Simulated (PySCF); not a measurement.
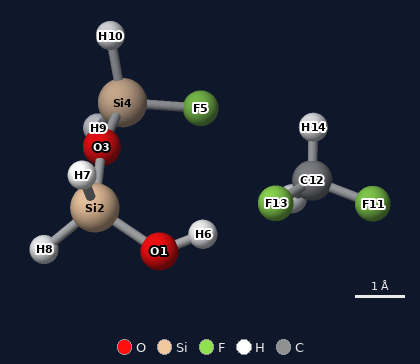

**Figure 1.** The structure as given in the input (ball-and-stick view, seen at a tilt; atoms are numbered from 1 in the order of the input). Bond lengths as drawn: C–F 1.34 to 1.36 Å, C–H 1.10 Å, F–Si 1.62 Å, H–O 0.96 Å, H–Si 1.45 to 1.46 Å and O–Si 1.59 to 1.64 Å.

**CH7F3O2Si2: NMR shielding calculation**

- system: CH7F3O2Si2
- method: GIAO PBE0/pcSseg-1 NMR shielding, non-relativistic, gas phase (PySCF 2.14.0)

The geometry comes from this level: GFN2-xTB, proton held. Figures and captions count atoms from 1; the log counts them from 0 in places.

**Input file**
```
{"job": {"kind": "nmr", "xc": "PBE0", "basis": "pcSseg-1", "pop": false, "iso": false}, "charge": 0, "multiplicity": 1, "parts": [{"atoms": "0-9", "charge": 0, "multiplicity": 1}, {"atoms": "10-14", "charge": 0, "multiplicity": 1}]}
O      0.486200    -0.573000     2.097770
Si     0.274200     0.745460     1.207050
O      0.008520     0.358940    -0.365950
Si    -0.422170    -0.404880    -1.693500
F      0.103480    -1.933020    -1.562000
H      0.966890    -1.354800     1.803210
H      1.453840     1.597210     1.132750
H     -0.948380     1.355060     1.699180
H     -1.863570    -0.531880    -1.790520
H      0.322790     0.160870    -2.799970
F      1.756260    -4.920240     0.910040
C      1.286240    -3.802010     0.337290
F      1.588870    -2.764730     1.160360
H      1.788850    -3.642900    -0.622680
H      0.196550    -3.869160     0.248020
```

The first line tells a small driver script what to run in PySCF; the rest is the geometry in Å.

Launch command:
```bash
OMP_NUM_THREADS=1 python <driver script> task.json out
```

**Output**
```
coarse grid: 14104 points
cycle   1  E = -1070.3260004293  dE =  8.880e-01  |g| = 1.229e+00  |ddm| = 3.369e+00
cycle   2  E = -1070.0230607333  dE =  3.029e-01  |g| = 1.809e+00  |ddm| = 1.964e+00
cycle   3  E = -1070.5719059410  dE = -5.488e-01  |g| = 8.339e-02  |ddm| = 1.320e+00
cycle   4  E = -1070.5726977191  dE = -7.918e-04  |g| = 5.799e-02  |ddm| = 9.285e-02
cycle   5  E = -1070.5732054835  dE = -5.078e-04  |g| = 1.020e-02  |ddm| = 3.390e-02
cycle   6  E = -1070.5732199924  dE = -1.451e-05  |g| = 2.838e-03  |ddm| = 7.335e-03
cycle   7  E = -1070.5732211971  dE = -1.205e-06  |g| = 9.788e-04  |ddm| = 2.058e-03
final grid: 129896 points
cycle   8  E = -1070.6559443801  dE = -3.481e-05  |g| = 9.465e-03  |ddm| = 1.600e-02
cycle   9  E = -1070.6559297431  dE =  1.464e-05  |g| = 1.336e-02  |ddm| = 1.297e-02
cycle  10  E = -1070.6559595720  dE = -2.983e-05  |g| = 8.171e-04  |ddm| = 7.934e-03
cycle  11  E = -1070.6559596911  dE = -1.191e-07  |g| = 2.669e-04  |ddm| = 6.647e-04
cycle  12  E = -1070.6559597013  dE = -1.022e-08  |g| = 1.127e-04  |ddm| = 1.924e-04
cycle  13  E = -1070.6559597033  dE = -1.957e-09  |g| = 1.674e-05  |ddm| = 7.178e-05
cycle  14  E = -1070.6559597033  dE = -3.911e-11  |g| = 7.632e-06  |ddm| = 1.275e-05
```

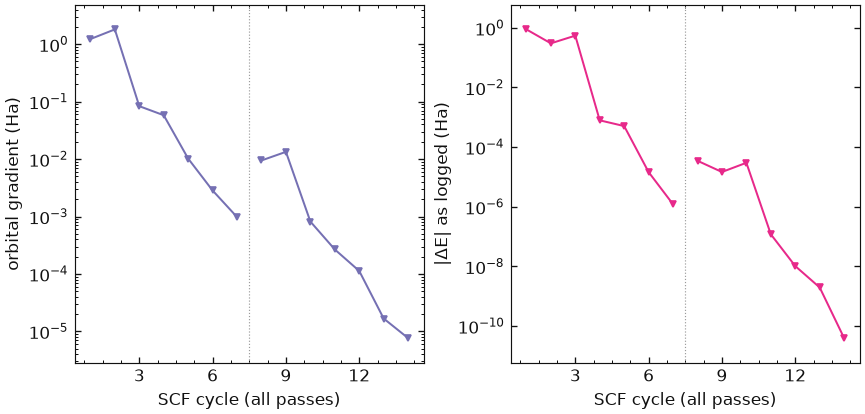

**Figure 2.** Convergence of the self-consistent field: orbital gradient and size of the energy change against the SCF cycle. The dotted line marks the change from a coarse to the final integration grid. The first 7 cycles use a coarse grid, the final grid takes over at cycle 8, and the field converges after 14 cycles in all.

```
converged SCF energy = -1070.6559597033

GIAO shielding tensors (ppm)
atom      isotropic    diamagn.    paramagn.     s11        s22        s33       span
  0 O      282.281     392.417    -110.136    229.507    286.270    331.065    101.559
  1 Si     392.141     880.749    -488.608    371.501    396.233    408.689     37.188
  2 O      240.855     400.032    -159.177    160.961    227.029    334.573    173.612
  3 Si     383.856     880.674    -496.818    373.133    378.856    399.580     26.447
  4 F      339.403     474.430    -135.028    255.083    360.059    403.066    147.983
  5 H       26.421      33.021      -6.601     14.017     18.341     46.904     32.888
  6 H       26.621      30.174      -3.553     22.987     24.554     32.323      9.336
  7 H       26.881      30.287      -3.406     23.270     24.586     32.787      9.517
  8 H       26.653      30.440      -3.788     23.275     24.218     32.465      9.190
  9 H       26.751      30.004      -3.252     23.211     24.322     32.721      9.511
 10 F      326.472     461.794    -135.321    213.157    321.409    444.851    231.694
 11 C       70.518     243.299    -172.781     52.630     67.975     90.949     38.320
 12 F      344.507     477.916    -133.409    228.711    345.592    459.217    230.506
 13 H       25.443      28.736      -3.293     21.010     27.082     28.237      7.227
 14 H       25.476      29.625      -4.149     21.249     27.128     28.051      6.802
```

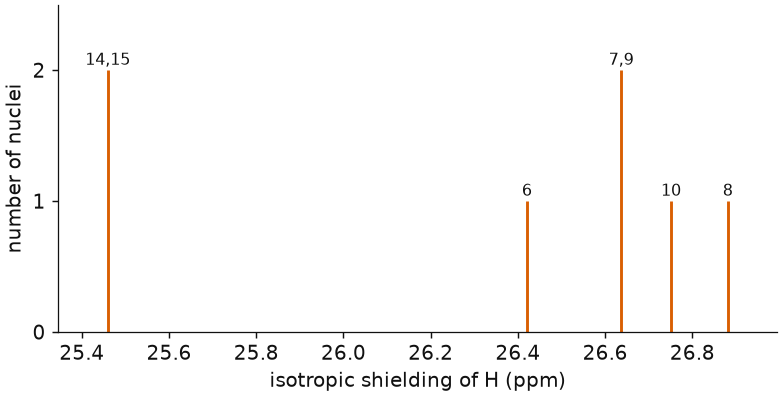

**Figure 3.** Isotropic shieldings of the hydrogen nuclei in this fixed geometry, labelled by atom number; shielding grows to the right, so chemical shift grows to the left. The least shielded is H14 (25.4 ppm), the most shielded H8 (26.9 ppm).

**Key numbers**

```csv
quantity,value
outcome,converged
total energy,−1070.655960 hartree
HOMO,−8.55 eV
LUMO,0.67 eV
dipole moment,2.53 D
"isotropic shielding, O",240.9 to 282.3 ppm
"isotropic shielding, Si",383.9 to 392.1 ppm
"isotropic shielding, F",326.5 to 344.5 ppm
"isotropic shielding, H",25.4 to 26.9 ppm
"isotropic shielding, C",70.5 ppm
hardware,"1 CPU thread, shared host"
wall time,21 s
peak memory,0.91 GiB
```

Hardware: one thread of AMD EPYC 7B13. The machine was shared with other jobs.
